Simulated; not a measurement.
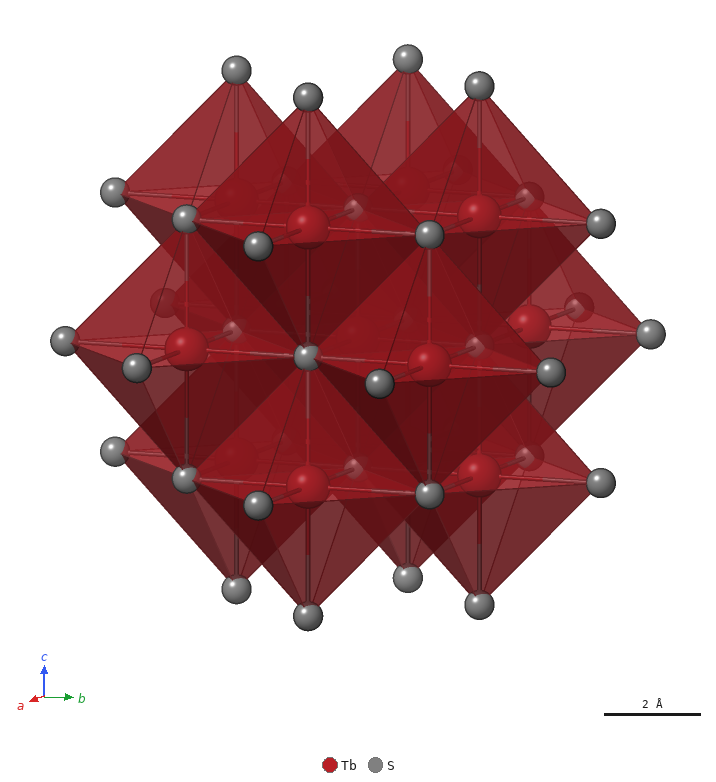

**Figure 1.** The input geometry (polyhedral view of the cell 2 times as large as that of the calculation, set on its symmetry axes, seen slightly off an axis; polyhedra are completed across the faces of the cell).

# Run report: TbS, single-point calculation (part 1 of 2)

TbS (4 atoms in the cell), computed with DFT LDA+U, non-collinear, scalar-relativistic, plane waves, PAW, Ueff = 3 eV on Tb atom 1 f; Ueff = 3 eV on Tb atom 3 f.

The structure was built on a prototype by a generator; it need not be a known phase. The run did not end well. It belongs to a series of runs on one base structure; here: canted directions free.

Input file
```yaml
crystal:
  lattice:
    - [0.0, 2.75799985, 2.75799985]
    - [5.5159997, 2.75799985, 2.75799985]
    - [5.5159997, 5.5159997, 0.0]
  atoms:
    - { symbol: Tb, position: [0.5, 0.5, 0.0], spin: 6.0, spin_axis: [0.0, 0.0, 1.0] }
    - { symbol: S, position: [0.0, 0.0, 0.0] }
    - { symbol: Tb, position: [0.5, 0.5, 0.5], spin: 6.0, spin_axis: [0.866025, 0.0, -0.5] }
    - { symbol: S, position: [0.0, 0.0, 0.5] }
basis:
  ecutwfc: 420
  ecutrho_ratio: 4
kpoints:
  mp_grid: { grid: [6, 6, 6] }
hamiltonian:
  xc: lda
  hubbard:
    sites:
      - { site: 0, l: f, u_eff: 3.0, starting_ns: [{ occupation_matrix: s0 }] }
      - { site: 2, l: f, u_eff: 3.0, starting_ns: [{ occupation_matrix: s2 }] }
    occupation_matrices:
      s0:
        spinor_matrix:
          - [[0.97, 0.0], [0.0, 0.0], [0.0, 0.0], [0.0, 0.0], [0.0, 0.0], [0.0, 0.0], [0.0, 0.0], [0.0, 0.0], [0.0, 0.0], [0.0, 0.0], [0.0, 0.0], [0.0, 0.0], [0.0, 0.0], [0.0, 0.0]]
          - [[0.0, 0.0], [0.97, 0.0], [0.0, 0.0], [0.0, 0.0], [0.0, 0.0], [0.0, 0.0], [0.0, 0.0], [0.0, 0.0], [0.0, 0.0], [0.0, 0.0], [0.0, 0.0], [0.0, 0.0], [0.0, 0.0], [0.0, 0.0]]
          - [[0.0, 0.0], [0.0, 0.0], [0.97, 0.0], [0.0, 0.0], [0.0, 0.0], [0.0, 0.0], [0.0, 0.0], [0.0, 0.0], [0.0, 0.0], [0.0, 0.0], [0.0, 0.0], [0.0, 0.0], [0.0, 0.0], [0.0, 0.0]]
          - [[0.0, 0.0], [0.0, 0.0], [0.0, 0.0], [0.97, 0.0], [0.0, 0.0], [0.0, 0.0], [0.0, 0.0], [0.0, 0.0], [0.0, 0.0], [0.0, 0.0], [0.0, 0.0], [0.0, 0.0], [0.0, 0.0], [0.0, 0.0]]
          - [[0.0, 0.0], [0.0, 0.0], [0.0, 0.0], [0.0, 0.0], [0.97, 0.0], [0.0, 0.0], [0.0, 0.0], [0.0, 0.0], [0.0, 0.0], [0.0, 0.0], [0.0, 0.0], [0.0, 0.0], [0.0, 0.0], [0.0, 0.0]]
          - [[0.0, 0.0], [0.0, 0.0], [0.0, 0.0], [0.0, 0.0], [0.0, 0.0], [0.97, 0.0], [0.0, 0.0], [0.0, 0.0], [0.0, 0.0], [0.0, 0.0], [0.0, 0.0], [0.0, 0.0], [0.0, 0.0], [0.0, 0.0]]
          - [[0.0, 0.0], [0.0, 0.0], [0.0, 0.0], [0.0, 0.0], [0.0, 0.0], [0.0, 0.0], [0.97, 0.0], [0.0, 0.0], [0.0, 0.0], [0.0, 0.0], [0.0, 0.0], [0.0, 0.0], [0.0, 0.0], [0.0, 0.0]]
          - [[0.0, 0.0], [0.0, 0.0], [0.0, 0.0], [0.0, 0.0], [0.0, 0.0], [0.0, 0.0], [0.0, 0.0], [0.02, 0.0], [0.0, 0.0], [0.0, 0.0], [0.0, 0.0], [0.0, 0.0], [0.0, 0.0], [0.0, 0.0]]
          - [[0.0, 0.0], [0.0, 0.0], [0.0, 0.0], [0.0, 0.0], [0.0, 0.0], [0.0, 0.0], [0.0, 0.0], [0.0, 0.0], [0.37574, 0.0], [0.0, 0.0], [0.0, 0.0], [0.0, 0.0], [-0.45978, 0.0], [0.0, 0.0]]
          - [[0.0, 0.0], [0.0, 0.0], [0.0, 0.0], [0.0, 0.0], [0.0, 0.0], [0.0, 0.0], [0.0, 0.0], [0.0, 0.0], [0.0, 0.0], [0.02, 0.0], [0.0, 0.0], [0.0, 0.0], [0.0, 0.0], [0.0, 0.0]]
          - [[0.0, 0.0], [0.0, 0.0], [0.0, 0.0], [0.0, 0.0], [0.0, 0.0], [0.0, 0.0], [0.0, 0.0], [0.0, 0.0], [0.0, 0.0], [0.0, 0.0], [0.02, 0.0], [0.0, 0.0], [0.0, 0.0], [0.0, 0.0]]
          - [[0.0, 0.0], [0.0, 0.0], [0.0, 0.0], [0.0, 0.0], [0.0, 0.0], [0.0, 0.0], [0.0, 0.0], [0.0, 0.0], [0.0, 0.0], [0.0, 0.0], [0.0, 0.0], [0.02, 0.0], [0.0, 0.0], [0.0, 0.0]]
          - [[0.0, 0.0], [0.0, 0.0], [0.0, 0.0], [0.0, 0.0], [0.0, 0.0], [0.0, 0.0], [0.0, 0.0], [0.0, 0.0], [-0.45978, 0.0], [0.0, 0.0], [0.0, 0.0], [0.0, 0.0], [0.61426, 0.0], [0.0, 0.0]]
          - [[0.0, 0.0], [0.0, 0.0], [0.0, 0.0], [0.0, 0.0], [0.0, 0.0], [0.0, 0.0], [0.0, 0.0], [0.0, 0.0], [0.0, 0.0], [0.0, 0.0], [0.0, 0.0], [0.0, 0.0], [0.0, 0.0], [0.02, 0.0]]
      s2:
        spinor_matrix:
          - [[0.2575, 0.0], [0.0, 0.0], [0.0, 0.0], [0.0, 0.0], [0.0, 0.0], [0.0, 0.0], [0.0, 0.0], [0.41136, 0.0], [0.0, 0.0], [0.0, 0.0], [0.0, 0.0], [0.0, 0.0], [0.0, 0.0], [0.0, 0.0]]
          - [[0.0, 0.0], [0.5243, 0.0], [0.0, 0.0], [0.0, 0.0], [0.0, 0.0], [-0.34484, 0.0], [0.0, 0.0], [0.0, 0.0], [0.25732, 0.0], [0.0, 0.0], [0.0, 0.0], [0.0, 0.0], [0.19909, 0.0], [0.0, 0.0]]
          - [[0.0, 0.0], [0.0, 0.0], [0.2575, 0.0], [0.0, 0.0], [0.0, 0.0], [0.0, 0.0], [0.0, 0.0], [0.0, 0.0], [0.0, 0.0], [0.41136, 0.0], [0.0, 0.0], [0.0, 0.0], [0.0, 0.0], [0.0, 0.0]]
          - [[0.0, 0.0], [0.0, 0.0], [0.0, 0.0], [0.2575, 0.0], [0.0, 0.0], [0.0, 0.0], [0.0, 0.0], [0.0, 0.0], [0.0, 0.0], [0.0, 0.0], [0.41136, 0.0], [0.0, 0.0], [0.0, 0.0], [0.0, 0.0]]
          - [[0.0, 0.0], [0.0, 0.0], [0.0, 0.0], [0.0, 0.0], [0.2575, 0.0], [0.0, 0.0], [0.0, 0.0], [0.0, 0.0], [0.0, 0.0], [0.0, 0.0], [0.0, 0.0], [0.41136, 0.0], [0.0, 0.0], [0.0, 0.0]]
          - [[0.0, 0.0], [-0.34484, 0.0], [0.0, 0.0], [0.0, 0.0], [0.0, 0.0], [0.7032, 0.0], [0.0, 0.0], [0.0, 0.0], [0.19909, 0.0], [0.0, 0.0], [0.0, 0.0], [0.0, 0.0], [0.15404, 0.0], [0.0, 0.0]]
          - [[0.0, 0.0], [0.0, 0.0], [0.0, 0.0], [0.0, 0.0], [0.0, 0.0], [0.0, 0.0], [0.2575, 0.0], [0.0, 0.0], [0.0, 0.0], [0.0, 0.0], [0.0, 0.0], [0.0, 0.0], [0.0, 0.0], [0.41136, 0.0]]
          - [[0.41136, 0.0], [0.0, 0.0], [0.0, 0.0], [0.0, 0.0], [0.0, 0.0], [0.0, 0.0], [0.0, 0.0], [0.7325, 0.0], [0.0, 0.0], [0.0, 0.0], [0.0, 0.0], [0.0, 0.0], [0.0, 0.0], [0.0, 0.0]]
          - [[0.0, 0.0], [0.25732, 0.0], [0.0, 0.0], [0.0, 0.0], [0.0, 0.0], [0.19909, 0.0], [0.0, 0.0], [0.0, 0.0], [0.82143, 0.0], [0.0, 0.0], [0.0, 0.0], [0.0, 0.0], [-0.11495, 0.0], [0.0, 0.0]]
          - [[0.0, 0.0], [0.0, 0.0], [0.41136, 0.0], [0.0, 0.0], [0.0, 0.0], [0.0, 0.0], [0.0, 0.0], [0.0, 0.0], [0.0, 0.0], [0.7325, 0.0], [0.0, 0.0], [0.0, 0.0], [0.0, 0.0], [0.0, 0.0]]
          - [[0.0, 0.0], [0.0, 0.0], [0.0, 0.0], [0.41136, 0.0], [0.0, 0.0], [0.0, 0.0], [0.0, 0.0], [0.0, 0.0], [0.0, 0.0], [0.0, 0.0], [0.7325, 0.0], [0.0, 0.0], [0.0, 0.0], [0.0, 0.0]]
          - [[0.0, 0.0], [0.0, 0.0], [0.0, 0.0], [0.0, 0.0], [0.41136, 0.0], [0.0, 0.0], [0.0, 0.0], [0.0, 0.0], [0.0, 0.0], [0.0, 0.0], [0.0, 0.0], [0.7325, 0.0], [0.0, 0.0], [0.0, 0.0]]
          - [[0.0, 0.0], [0.19909, 0.0], [0.0, 0.0], [0.0, 0.0], [0.0, 0.0], [0.15404, 0.0], [0.0, 0.0], [0.0, 0.0], [-0.11495, 0.0], [0.0, 0.0], [0.0, 0.0], [0.0, 0.0], [0.88107, 0.0], [0.0, 0.0]]
          - [[0.0, 0.0], [0.0, 0.0], [0.0, 0.0], [0.0, 0.0], [0.0, 0.0], [0.0, 0.0], [0.41136, 0.0], [0.0, 0.0], [0.0, 0.0], [0.0, 0.0], [0.0, 0.0], [0.0, 0.0], [0.0, 0.0], [0.7325, 0.0]]
    ns_hold: { iters: 8 }
scf:
  occupations: { method: gaussian, width: 0.05 }
  lower_state_search: "off"
  max_iter: 150
output:
  forces: true
  stress: true
  eigenvalues: true
  populations: true
  hubbard: { sites: [{ site: 0, l: f }, { site: 2, l: f }] }
  write_density: true
  write_potential: true
  elf: true
  volumetric_format: npy
magnetization:
  noncollinear: true
  spin_orbit: false
```

Machine: 4 threads of INTEL XEON PLATINUM @ 2.10GHz (Emerald Rapids), 24 GiB of memory available, shared host.

Command:
```bash
dft run input.yaml --threads 4 --pin off --max-ram 6144MiB --backend cpu --events-out ev --progress --plain --runs-dir out
```

What the program printed
```
basis.fft_grid_basis auto: the FFT boxes are laid along the combinations [[1, 0, 0], [-1, 1, 0], [0, -1, 1]] of the cell's own vectors, 3.900, 5.516 and 3.900 Å long. The dense box has 27×40×27 points. Along the cell's own vectors, as sized, it would have 27×48×54, 2.40 times as many. basis.fft_grid_basis: typed keeps the cell's own vectors: state it where this run's energies or levels are differenced outside the engine with another run's, or held beside a run that keeps those vectors. Those combinations have planes normal to reciprocal vector 3, as the cell's own vectors have. Each planar average written beside output.write_density, output.write_potential has a row for each plane of the box: 27. The volumetric files lie along those combinations, not along the cell's own vectors: a cube or XSF file states them, and fields.json those of NumPy files.
Tb: projections on atomic orbitals take those of the free atom [Kr 4d10] 4f9 5s2 5p6 5d0 6s2, of charge +0.00 (hamiltonian.pseudopotentials.projection_atoms); the dataset's partial waves leave at most 4.5e-4 of an orbital's norm unspanned inside its sphere
S: projections on atomic orbitals take those of the free atom [Ne] 3s2 3p4, of charge +0.00 (hamiltonian.pseudopotentials.projection_atoms); the dataset's partial waves leave at most 1.6e-7 of an orbital's norm unspanned inside its sphere
band count auto-derived: 72, from the close of a first SCF at 60 (N_el = 50.0; filled up to band 50; 60 by the electrons, moments and atoms)
Engine: dft, x86_64-unknown-linux-gnu
Pseudopotentials: kind: paw
Pseudopotential: Tb, paw, valence charge 19, recommended cutoff 420 eV (normal), Tb.paw
Pseudopotential: S, paw, valence charge 6, recommended cutoff 420 eV (normal), S.paw
Functional definition: SPW92
  exchange = slater_x
  correlation = pw_c
Crystal: 4 atoms, lattice volume = 83.916 Å³
Basis set: ecut = 420 eV, 1659 PW (Γ), FFT grids on a1, −a1+a2, −a2+a3
Bands: 60, of which v1, the nominal top of the filled ones, is band 50 counted from 1 (49 counted from 0)
Symmetry: 2 space group operations + 2 with time reversal
Magnetic group: BNS 12.62 (UNI 69), of the structure as read, at distance tolerance 4.4e-5 Å
k-points: 68 of 216 (time reversal used)
Non-local potential: Tb, projectors of the file, l = 0: 3, l = 1: 2, l = 2: 2, l = 3: 3
Non-local potential: S, projectors of the file, l = 0: 2, l = 1: 2, l = 2: 2
PAW form: soft (Blöchl's): semilocal exchange-correlation on the pseudo side does not see the compensation charge
PAW frozen core: Tb, regenerated for the run's functional, and the local potential with it (the file was generated under x = pbe(κ = 0.804, μ = 0.2195149727645171), c = pbe(β = 0.06672455060314922))
PAW frozen core: S, regenerated for the run's functional, and the local potential with it (the file was generated under x = pbe(κ = 0.804, μ = 0.2195149727645171), c = pbe(β = 0.06672455060314922))
PAW one-centre angular grid: Tb, 590 points (default); XC on 64 Gauss nodes
PAW one-centre angular grid: S, 110 points (default); XC on 64 Gauss nodes
Initial density: superposition of atomic densities (chi_scale 0.1, normalization cell)
Starting moments: Σ|m| = 12 μB on 2 of 4 sites
Initial wavefunctions: pseudopotential atomic-orbital guess
Functional: x = slater, c = lda
```

The run behind this (4 atoms in its input) was stopped at its time limit after 4.7 min of wall time on 4 threads of Intel Xeon Platinum 8581C (Emerald Rapids). The machine was shared, so the time is rough. The program was a development build.
